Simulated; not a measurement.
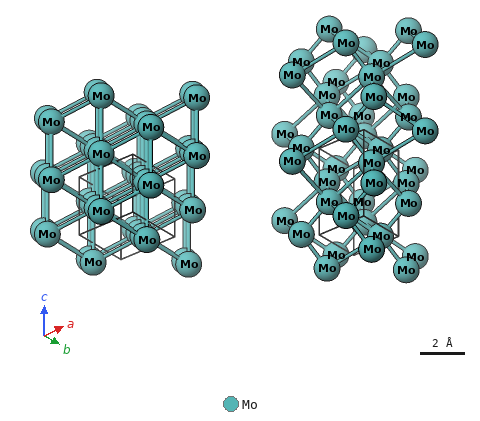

Two geometries of a crystal of Mo (built on the trigonal selenium_152 type) (coarse preliminary run), drawn at one scale. One is the start of a relaxation, the other its converged end. Style: ball-and-stick. Shown: the cell of the calculation, repeated 1 × 1 × 2 with one cell outlined, from a free direction.

Computed with DFT PBE, scalar-relativistic, plane waves, PAW. (plane-wave cutoff 420 eV; k-point mesh 6 × 6 × 4; occupations gaussian; smearing width 0.1 eV; no spin polarisation; cell and atoms relaxed; force threshold 0.04 eV/Å; at most 70 steps)

Q: Which geometry has the lower energy?

A: The left one is the relaxed one. Case: trigonal selenium type (P3_121, No. 152). The largest moves relative to the cell, 0.48 Å, are those of Mo atoms. The volume changes by −2.7 %, with a = b 3.672 → 4.425 Å (+20.5 %), c 4.166 → 2.791 Å (−33.0 %). Near-neighbour distances that change, for instance: Mo–Mo 4.166 → 2.791 Å, Mo–Mo 1.996 → 2.719 Å, Mo–Mo 2.889 → 2.719 Å. Among the angles between lasting bonds that change: Mo–Mo–Mo 103.1° → 71.1°, Mo–Mo–Mo 78.9° → 108.9°, Mo–Mo–Mo 99.0° → 71.1°. The space group (tolerance 0.01 Å) goes from P3_121 (No. 152) to R-3m (No. 166). Over 13 accepted moves (15 points after the start) the energy falls by 9.009 eV per cell of the calculation. The largest force component goes from 11 to 0.00011 eV/Å. Pressure: 68.88 GPa at the start and −0.02 GPa at the end. At 2 points the geometry stayed and the basis and grid were re-selected for the new cell (energy shift of 57.6 meV per cell of the calculation at most each time).

Limits of the set-up: the k-point mesh is coarse for a cell with partly filled bands.

Run time: the PBE cell relaxation behind this (3 atoms in its input) took 2.2 min (wall time) on one thread (processor not recorded). The program was a development build.
